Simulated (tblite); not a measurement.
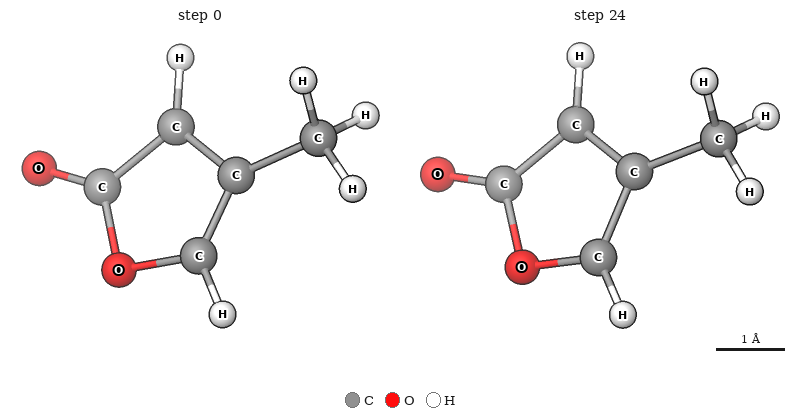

The structure of C5H5O2 (multiplicity 2) before (left) and after (right) a relaxation, at one scale.

Style: ball-and-stick. Shown at a tilt.

Level of theory: tblite 0.8.0, GFN2-xTB geometry optimisation, gas phase. 

What changed between the two?

The atom that moves furthest after the best rigid fit is an O atom (0.094 Å). Largest moves by element: O 0.094 Å, C 0.071 Å, H 0.063 Å. Near-neighbour distances that change, for instance: C–C 1.322 → 1.391 Å, C–O 1.387 → 1.328 Å, C–C 1.424 → 1.386 Å, C–C 1.462 → 1.438 Å. Bond angles that change, for instance: O–C–C 126.2° → 132.5°, C–C–C 131.9° → 126.2°, O–C–O 126.4° → 121.1°. Over 24 geometry steps the energy falls by 0.283 eV. The run took 0.08 s on 1 thread of Arm Neoverse V2, on a shared host.
